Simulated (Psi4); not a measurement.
Single-point calculation, with input and output: C2H3AlF2

- system: C2H3AlF2
- method: HF/def2-TZVPP, RHF (Psi4 1.11)

The geometry comes from this level: PBE0-D4/def2-TZVP.

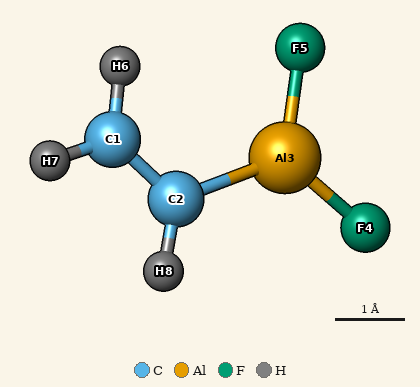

**Figure 1.** The structure as given in the input (ball-and-stick view, seen at a tilt; atoms are numbered from 1 in the order of the input). Sticks mark near contacts.

The input (job.py)
```python
import psi4

psi4.set_memory(1600000000)
psi4.set_num_threads(1)
psi4.core.set_output_file('c2h3alf2.out', False)

molecule = psi4.geometry("""
C      0.445300     0.001300     1.323800
C     -0.228200    -0.569400     0.322600
Al    -0.280600     0.251400    -1.407900
F     -1.090500    -0.401900    -2.677800
F      0.509600     1.669800    -1.660300
H      0.981300     0.938700     1.198400
H      0.494600    -0.438800     2.317600
H     -0.739400    -1.508200     0.528100
symmetry c1
""")

psi4.set_options({
    'puream': True,
    'scf_type': 'df',
})

E = psi4.energy("hf/def2-TZVPP")
print('E =', round(E, 9))
for k, v in sorted(psi4.core.scalar_variables().items()):
    print(f'{k:45s} {v:18.10f}')
```

Run as:
```bash
python job.py
```

Output
```
=> Loading Basis Set <=

    Name: DEF2-TZVPP
    Role: ORBITAL
    Keyword: BASIS

         ---------------------------------------------------------
                                   SCF
                              RHF Reference
                        1 Threads,   1525 MiB Core
         ---------------------------------------------------------

  ==> Geometry <==

    Molecular point group: c1
    Full point group: C1

    Geometry (in Angstrom), charge = 0, multiplicity = 1:

       Center              X                  Y                   Z               Mass
    ------------   -----------------  -----------------  -----------------  -----------------
         C            0.611163338143    -0.249106396183     2.373472014032    12.000000000000
         C           -0.062336661857    -0.819806396183     1.372272014032    12.000000000000
         AL          -0.114736661857     0.000993603817    -0.358227985968    26.981538530000
         F           -0.924636661857    -0.652306396183    -1.628127985968    18.998403162730
         F            0.675463338143     1.419393603817    -0.610627985968    18.998403162730
         H            1.147163338143     0.688293603817     2.248072014032     1.007825032230
         H            0.660463338143    -0.689206396183     3.367272014032     1.007825032230
         H           -0.573536661857    -1.758606396183     1.577772014032     1.007825032230

  Running in c1 symmetry.

  Rotational constants: A =      0.21579  B =      0.09204  C =      0.06452 [cm^-1]
  Rotational constants: A =   6469.36329  B =   2759.36401  C =   1934.32183 [MHz]
  Nuclear repulsion =  202.225490550391129

  Charge       = 0
  Multiplicity = 1
  Electrons    = 46
  Nalpha       = 23
  Nbeta        = 23

  ==> Algorithm <==

  SCF Algorithm Type is DF.
  DIIS enabled.
  MOM disabled.
  Fractional occupation disabled.
  Guess Type is SAD.
  Energy threshold   = 1.00e-06
  Density threshold  = 1.00e-06
  Integral threshold = 1.00e-12

  ==> Primary Basis <==

  Basis Set: DEF2-TZVPP
    Blend: DEF2-TZVPP
    Number of shells: 76
    Number of basis functions: 208
    Number of Cartesian functions: 237
    Spherical Harmonics?: true
    Max angular momentum: 3

   => Loading Basis Set <=

    Name: (DEF2-TZVPP AUX)
    Role: JKFIT
    Keyword: DF_BASIS_SCF

  ==> Integral Setup <==

  DFHelper Memory: AOs need 0.154 GiB; user supplied 1.118 GiB.
  SCF_SUBTYPE=INCORE selected. In-core MEM_DF algorithm will be used.
  Using in-core AOs.

  ==> MemDFJK: Density-Fitted J/K Matrices <==

    J tasked:                   Yes
    K tasked:                   Yes
    wK tasked:                   No
    Memory [MiB]:              1144
    Algorithm:                 Core
    Schwarz Cutoff:           1E-12
    Mask sparsity (%):       8.3487
    Fitting Condition:        1E-10

   => Auxiliary Basis Set <=

  Basis Set: (DEF2-TZVPP AUX)
    Blend: DEF2-UNIVERSAL-JKFIT
    Number of shells: 156
    Number of basis functions: 486
    Number of Cartesian functions: 579
    Spherical Harmonics?: true
    Max angular momentum: 4

  Minimum eigenvalue in the overlap matrix is 1.6724917325E-04.
  Reciprocal condition number of the overlap matrix is 2.2064550676E-05.
    Using symmetric orthogonalization.

  ==> Pre-Iterations <==

  SCF Guess: Superposition of Atomic Densities via on-the-fly atomic UHF (no occupation information).

   -------------------------
    Irrep   Nso     Nmo
   -------------------------
     A        208     208
   -------------------------
    Total     208     208
   -------------------------

  ==> Iterations <==

                           Total Energy        Delta E     RMS |[F,P]|

   @DF-RHF iter SAD:  -516.96763966345304   -5.16968e+02   0.00000e+00
   @DF-RHF iter   1:  -518.39346219673166   -1.42582e+00   3.05183e-03 DIIS/ADIIS
   @DF-RHF iter   2:  -518.50630694900565   -1.12845e-01   1.92081e-03 DIIS/ADIIS
   @DF-RHF iter   3:  -518.55234011179596   -4.60332e-02   1.73866e-04 DIIS/ADIIS
   @DF-RHF iter   4:  -518.55319205920307   -8.51947e-04   6.60604e-05 DIIS
   @DF-RHF iter   5:  -518.55331491211166   -1.22853e-04   1.35686e-05 DIIS
   @DF-RHF iter   6:  -518.55332060079718   -5.68869e-06   3.60924e-06 DIIS
   @DF-RHF iter   7:  -518.55332107450931   -4.73712e-07   9.89373e-07 DIIS
  Energy and wave function converged.

  ==> Post-Iterations <==

    Orbital Energies [Eh]
    ---------------------

    Doubly Occupied:

       1A    -58.498051     2A    -26.258832     3A    -26.258131
       4A    -11.259116     5A    -11.228337     6A     -4.912662
       7A     -3.229848     8A     -3.228356     9A     -3.226804
      10A     -1.549284    11A     -1.540801    12A     -1.045165
      13A     -0.789775    14A     -0.700449    15A     -0.664812
      16A     -0.651740    17A     -0.635432    18A     -0.634567
      19A     -0.623040    20A     -0.615213    21A     -0.579237
      22A     -0.457347    23A     -0.399276

    Virtual:

      24A      0.068349    25A      0.088202    26A      0.143501
      27A      0.146540    28A      0.152962    29A      0.178173
      30A      0.213652    31A      0.233104    32A      0.300425
      33A      0.302300    34A      0.315848    35A      0.332313
      36A      0.339474    37A      0.352821    38A      0.356584
      39A      0.387885    40A      0.398970    41A      0.437951
      42A      0.467156    43A      0.474347    44A      0.481947
      45A      0.540970    46A      0.586793    47A      0.613774
      48A      0.631603    49A      0.654023    50A      0.669586
      51A      0.733215    52A      0.738726    53A      0.756487
      54A      0.777801    55A      0.803610    56A      0.829609
      57A      0.831748    58A      0.858491    59A      0.875139
      60A      0.891327    61A      0.937269    62A      0.940323
      63A      0.952776    64A      0.977075    65A      1.001649
      66A      1.026244    67A      1.032913    68A      1.061945
      69A      1.079241    70A      1.095042    71A      1.116487
      72A      1.167047    73A      1.170884    74A      1.197150
      75A      1.216319    76A      1.241331    77A      1.267282
      78A      1.293693    79A      1.332667    80A      1.361337
      81A      1.408759    82A      1.448621    83A      1.465161
      84A      1.469868    85A      1.520220    86A      1.586666
      87A      1.608685    88A      1.614164    89A      1.681975
      90A      1.715565    91A      1.757811    92A      1.766784
      93A      1.914851    94A      1.955208    95A      2.017979
      96A      2.179380    97A      2.240907    98A      2.322159
      99A      2.322285   100A      2.347030   101A      2.383653
     102A      2.459462   103A      2.460501   104A      2.486598
     105A      2.541210   106A      2.593835   107A      2.671939
     108A      2.689884   109A      2.700598   110A      2.825903
     111A      2.874180   112A      2.906651   113A      2.946131
     114A      2.964603   115A      2.996276   116A      3.010864
     117A      3.072916   118A      3.091265   119A      3.152423
     120A      3.190165   121A      3.196680   122A      3.216253
     123A      3.292269   124A      3.313904   125A      3.405556
     126A      3.438296   127A      3.450744   128A      3.528602
     129A      3.549404   130A      3.553801   131A      3.576220
     132A      3.581602   133A      3.641322   134A      3.683612
     135A      3.716176   136A      3.752377   137A      3.763391
     138A      3.823759   139A      3.843873   140A      3.858378
     141A      3.867416   142A      3.892192   143A      3.967679
     144A      4.003052   145A      4.028373   146A      4.035605
     147A      4.070747   148A      4.122073   149A      4.158510
     150A      4.199230   151A      4.232910   152A      4.261250
     153A      4.290558   154A      4.317044   155A      4.328536
     156A      4.392745   157A      4.470335   158A      4.516664
     159A      4.602806   160A      4.673858   161A      4.675299
     162A      4.725528   163A      4.906720   164A      4.908436
     165A      4.977340   166A      5.041377   167A      5.076043
     168A      5.254791   169A      5.336017   170A      5.355217
     171A      5.527146   172A      5.600147   173A      5.745224
     174A      5.840151   175A      5.995702   176A      6.431739
     177A      7.407928   178A      7.410208   179A      7.411068
     180A      7.417793   181A      7.423493   182A      7.424504
     183A      7.425112   184A      7.427107   185A      7.434296
     186A      7.435744   187A      7.447095   188A      7.447509
     189A      7.453847   190A      7.508691   191A      8.814612
     192A      8.925767   193A      8.977668   194A      8.996150
     195A      9.139106   196A      9.162203   197A      9.215604
     198A      9.218117   199A      9.309074   200A      9.451815
     201A      9.499622   202A      9.883508   203A     10.463526
     204A     10.569944   205A     23.809074   206A     24.533384
     207A     58.723567   208A     58.796760

    Final Occupation by Irrep:
              A
    DOCC [    23 ]
    NA   [    23 ]
    NB   [    23 ]

  @DF-RHF Final Energy:  -518.55332107450931

   => Energetics <=

    Nuclear Repulsion Energy =            202.2254905503911289
    One-Electron Energy =               -1123.5850572544363786
    Two-Electron Energy =                 402.8062456295359652
    Total Energy =                       -518.5533210745093129

Computation Completed

Properties will be evaluated at   0.000000,   0.000000,   0.000000 [a0]

Properties computed using the SCF density matrix

 Multipole Moments:

 ------------------------------------------------------------------------------------
     Multipole            Electronic (a.u.)      Nuclear  (a.u.)        Total (a.u.)
 ------------------------------------------------------------------------------------

 L = 1.  Multiply by 2.5417464519 to convert [e a0] to [Debye]
 Dipole X            :         -1.4114512            1.4983895            0.0869382
 Dipole Y            :          2.0366042           -2.3740520           -0.3374479
 Dipole Z            :         -8.2730702            9.1874944            0.9144242
 Magnitude           :                                                    0.9785709

 ------------------------------------------------------------------------------------

	total time  =          2 seconds =       0.03 minutes
```

Standard output
```
E = -518.553321075
CURRENT ENERGY                                   -518.5533210745
CURRENT REFERENCE ENERGY                         -518.5533210745
DD SOLVATION ENERGY                                 0.0000000000
HF KINETIC ENERGY                                 518.3556457038
HF POTENTIAL ENERGY                             -1036.9089667783
HF TOTAL ENERGY                                  -518.5533210745
HF VIRIAL RATIO                                     2.0003813509
NUCLEAR REPULSION ENERGY                          202.2254905504
ONE-ELECTRON ENERGY                             -1123.5850572544
PCM POLARIZATION ENERGY                             0.0000000000
PE ENERGY                                           0.0000000000
SCF ITERATION ENERGY                             -518.5533210745
SCF ITERATIONS                                      7.0000000000
SCF TOTAL ENERGY                                 -518.5533210745
TWO-ELECTRON ENERGY                               402.8062456295
```

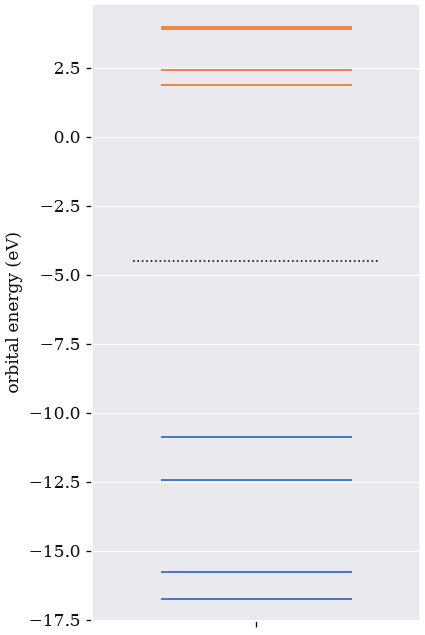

**Figure 2.** Orbital energies near the frontier; the dotted line parts filled from empty levels, and levels within 0.02 eV of each other stand side by side. Highest filled −10.86 eV, lowest empty 1.86 eV, 12.72 eV apart.

Results in brief

```tsv
quantity	value
outcome	converged
total energy	−518.553321 hartree
basis functions	208
HOMO	−10.86 eV
LUMO	1.86 eV
dipole moment	2.49 D
hardware	1 thread of Intel Xeon (Granite Rapids), 16 GiB of memory available, shared host
wall time	2.4 s
peak memory	0.38 GiB
```
